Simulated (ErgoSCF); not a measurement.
**SVWN5/def2-SVPD run of C2H6 (ethane)**

What is the electronic atomisation energy of C2H6 (ethane) at SVWN5/def2-SVPD? 

The results are computed with ErgoSCF 3.8.

10 further runs of the same task are left out: 6 that didn't finish, 4 set aside as unsound or not needed.

## Step 1: Starting point

The species is C2H6 (8 atoms), meant as a singlet with charge 0. As SMILES, `CC`. The coordinates come from a PBE0-D4/def2-TZVP relaxation.

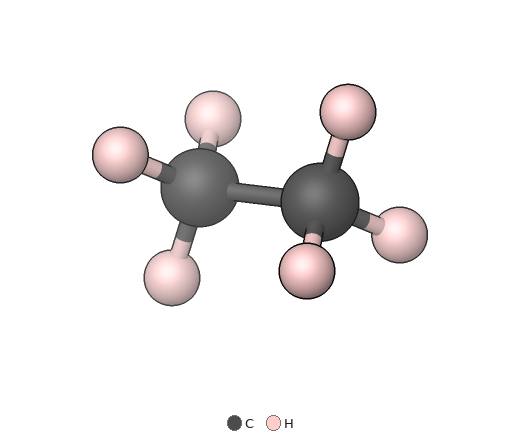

Viewed from a chosen angle; carbon dark grey, hydrogen pink.

## Step 2: A single-point energy at SVWN5/def2-SVPD

Input file mol.xyz:

```xyz
8

C     -0.326800     0.132200    -0.672500
C      0.326800    -0.132200     0.672500
H      0.070500    -0.529600    -1.445900
H     -1.407100    -0.025700    -0.629000
H     -0.158600     1.160200    -1.002400
H     -0.070400     0.529600     1.445900
H      1.407100     0.025600     0.628900
H      0.158500    -1.160100     1.002500
```

Input file input.ego:

```
set_nthreads("env")
molecule "mol.xyz"
XC.radint = 1e-11
scf.output_mulliken_pop = 1
XC.sparse_mode = 0
basis = "def2-SVPD"
scf.max_number_of_iterations = 120
scf.use_diagonalization = 1
tmpdir = "."
XC.angint = 41
run "SVWN5"
```

The basis set def2-SVPD is read from a file made from the Basis Set Exchange's data (not shown).

Launch:

```console
ergo input.ego
```

What it wrote:

```text
[...]
INSC SCF_general constructor, number of basis functions: 88
[...]
INSC Energy   1 =        -20.95806041232
[...]
INDE E_LUMO =          0.00853977778
[...]
INSC Energy  14 =        -78.98467450512  ( diff     -0.000000000000981 )
[...]
RESC CONVERGED after  14 iterations.
RESC FINAL ENERGY:        -78.98467450512
[...]
INSC SCF: dipole_moment_x [atomic units] =      -0.00000602
INSC SCF: dipole_moment_y [atomic units] =      -0.00000954
INSC SCF: dipole_moment_z [atomic units] =       0.00002061
[...]
```

Wall time 17 s (1 thread of Intel Xeon 6975P-C (Granite Rapids), shared host); peak memory 0.26 GiB.

## Step 3: The C atom, same level

Input file ergo.in:

```
set_nthreads(1)
molecule_inline
C    0.00000000   0.00000000   0.00000000
EOF
spin_polarization = 2
scf.output_mulliken_pop = 1
basis = "def2-SVPD"
charge = 0
scf.max_number_of_iterations = 120
tmpdir = "."
XC.sparse_mode = 0
XC.radint = 1e-11
scf.use_diagonalization = 1
XC.angint = 41
run "SVWN5"
```

The basis set def2-SVPD is read from a file made from the Basis Set Exchange's data (not shown).

Run the same way, it converges to -37.42279 Eh (log not shown).

## Step 4: The H atom

Input file ergo.in:

```
# SVWN5 on H
set_nthreads(1)
molecule_inline
H  0.00000000 0.00000000 0.00000000
EOF
XC.sparse_mode = 0
scf.use_diagonalization = 1
XC.radint = 1e-11
tmpdir = "."
spin_polarization = 1
scf.max_number_of_iterations = 120
charge = 0
basis = "def2-SVPD"
scf.output_mulliken_pop = 1
XC.angint = 41
run "SVWN5"
```

The basis set def2-SVPD is read from a file made from the Basis Set Exchange's data (not shown).

Run the same way, it converges to -0.47747 Eh (log not shown).

## Step 5: Outcome

Level: SVWN5/def2-SVPD.

```
                     quantity         value
       molecule: total energy  -78.98467 Eh
      molecule: dipole moment        0.00 D
         C atom: total energy  -37.42279 Eh
        C atom: dipole moment        0.00 D
                 C atom: ⟨S²⟩         2.003
         H atom: total energy   -0.47747 Eh
        H atom: dipole moment        0.00 D
                 H atom: ⟨S²⟩         0.750
electronic atomisation energy     34.675 eV
```

**Reading.** Taking the molecule apart into free atoms costs 34.68 eV (3346 kJ/mol), before zero-point energy and without spin-orbit coupling.
